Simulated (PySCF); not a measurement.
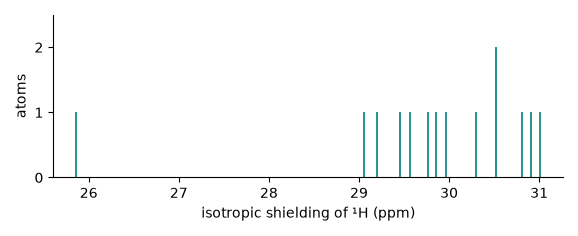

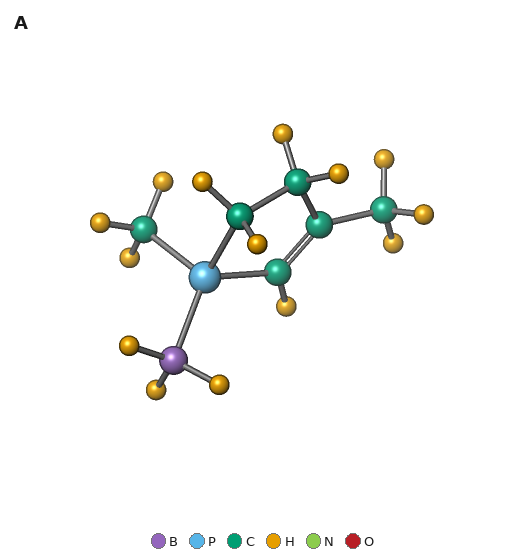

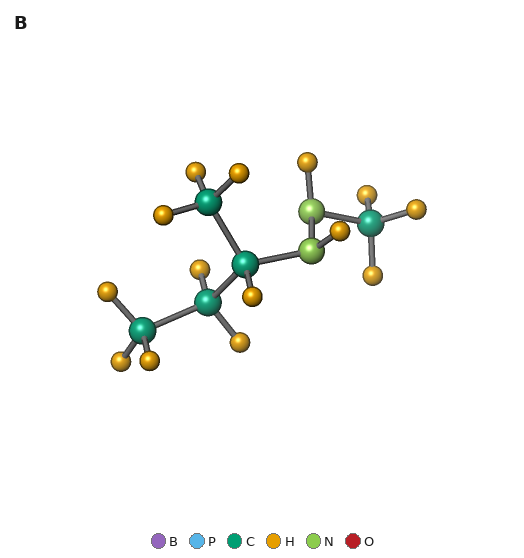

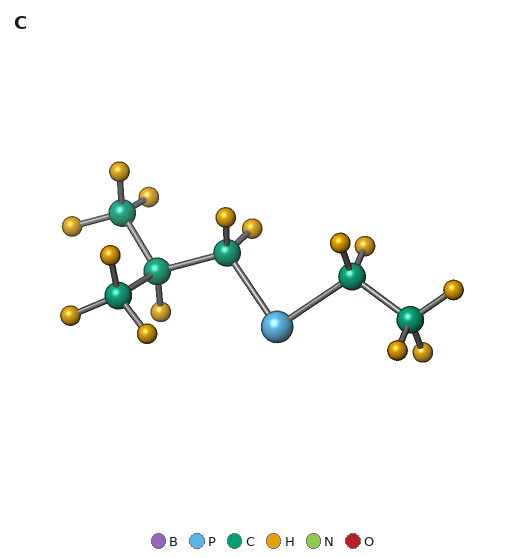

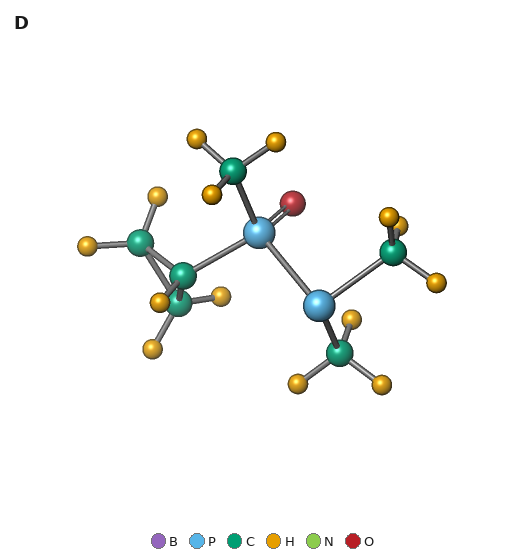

The sticks are computed shieldings of one of the molecules, for one fixed geometry (GFN2-xTB) with near-equal lines merged to their mean. Low shielding means a high chemical shift. Method: GIAO PBE0/pcSseg-1 NMR shielding, non-relativistic, gas phase (PySCF 2.14.0).

### Which molecule gives this pattern?

A, `[BH3-][P@+]1(C)C=C(C)CC1`. Its 14 H atoms give lines at 25.86, 29.06, 29.20, 29.46, 29.57, 29.77, 29.85, 29.96, 30.30, 30.52 (2 atoms), 30.81, 30.91, 31.01 ppm.

The geometry is semi-empirical. Around B, P such bond lengths and angles can be off by a tenth of an ångström or more and by several degrees, and values that hang on the shape move with them.

Run times: 4 timed runs behind this (PBE0/pcSseg-1 NMR shielding; inputs of 21 to 23 atoms) took 33 to 42 s of wall time each, on one thread of Arm Neoverse V1 or Arm Neoverse V2. The hosts were shared with other jobs, which can slow a run.
